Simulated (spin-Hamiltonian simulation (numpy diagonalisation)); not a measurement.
# Ni²⁺: spin levels against field

Levels of a spin Hamiltonian for Ni²⁺ with the field along z. Spin S = 1; g = 2.3033, 2.3202 and 2.2903 along x, y and z; D = −6170 MHz; E = −617 MHz.

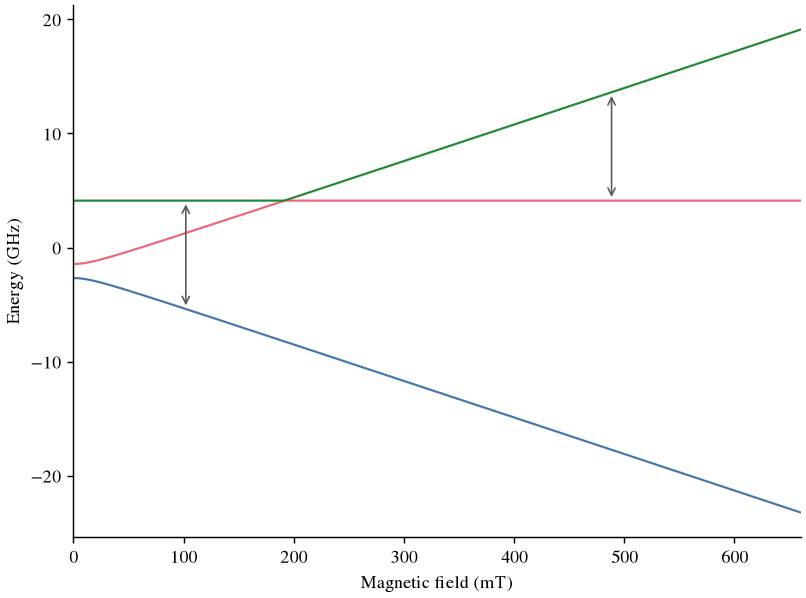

The diagram has 3 levels: 2S + 1 = 3 for the electron spin; the nucleus is left out. At zero field they fall into three groups between 0 and 6790 MHz above the lowest. The splitting is the zero-field splitting of the electron spin. Arrows mark the allowed transitions at 9.5 GHz: 102.1 mT and 488.5 mT. Levels 2 and 3, counted from below, cross at 192 mT.

Unless a measurement is named, the values are calculated.
